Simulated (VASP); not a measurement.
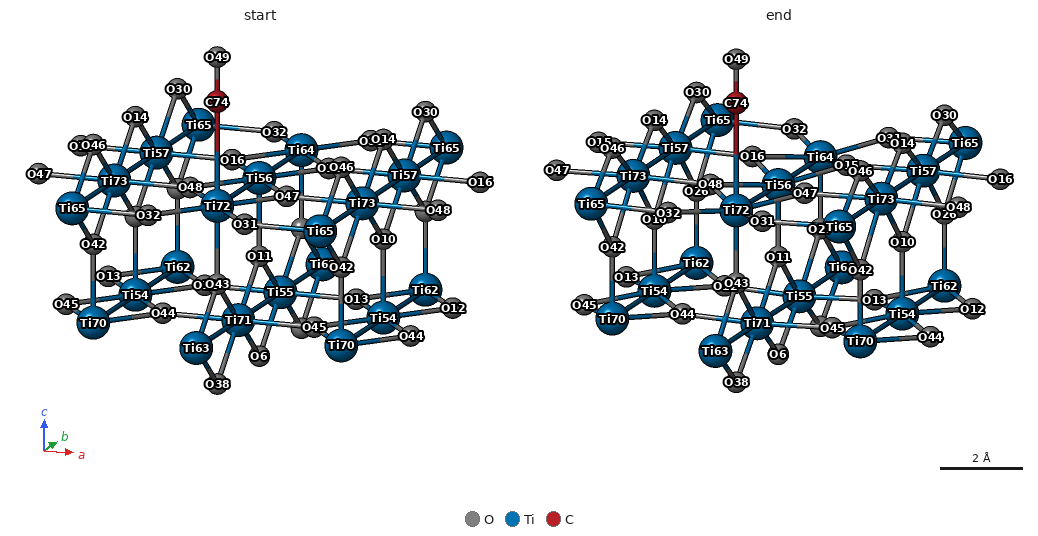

The structure of a slab of composition Ti₂₄CO₄₉ before (left) and after (right) a relaxation, at one scale.

The picture is a ball-and-stick view of the atoms within 5.8 Å of the atom that moves most (axes of the cell of the calculation, outlined in the plane, without the vacuum (origin shifted)), seen slightly off an axis.

The run lets the atoms move in a fixed cell. 15 atoms are held fixed.

The calculation used VASP, Kohn-Sham DFT of a periodic cell, LDA, VASP PAW LDA potentials, recommended.

Input file:
```
SYSTEM = Ti24CO49
PREC = Accurate
ENCUT = 400
EDIFF = 1E-7
ISMEAR = 0
SIGMA = 0.05
LREAL = Auto
LASPH = .True.
NELM = 80
ALGO = Normal
ISIF = 2
LWAVE = .False.
LCHARG = .False.
IBRION = 2
NSW = 120
EDIFFG = -0.03
ISYM = 0
```

Run as
```bash
cat potpaw_LDA.64/O/POTCAR potpaw_LDA.64/Ti_sv/POTCAR potpaw_LDA.64/C/POTCAR > POTCAR
mpirun -np 8 vasp_std > vasp.out
```

> Describe what moved and what it gained.

The run was cut off at its time limit before the relaxation converged, so the last structure is only a point on the way. The energy falls by 3.667 eV per cell of the calculation in 11 geometry steps. Largest force component: 3.5 eV/Å at the start, 3.8 eV/Å at the end. The largest moves, 0.18 Å, are those of Ti atoms. Largest moves by element: Ti 0.18 Å, O 0.12 Å, C 0.04 Å. The lattice vectors keep their values. Some distances before and after: O–Ti 1.984 → 1.811 Å, O–Ti 1.984 → 1.839 Å, O–Ti 1.947 → 1.815 Å, O–Ti 1.947 → 2.068 Å. Among the angles between lasting bonds that change: Ti–O–Ti 98.9° → 109.2°, Ti–O–Ti 98.9° → 91.3°, Ti–O–Ti 98.9° → 93.9°. At step 3 the optimiser overshot: the energy rose above the start, and later steps came back.

Timing: the LDA relaxation behind this (74 atoms in its input) was stopped at its time limit after 70 min of wall time on 8 MPI ranks of AMD EPYC 9R45 (Zen 5). The host was shared with other jobs, which can slow a run.
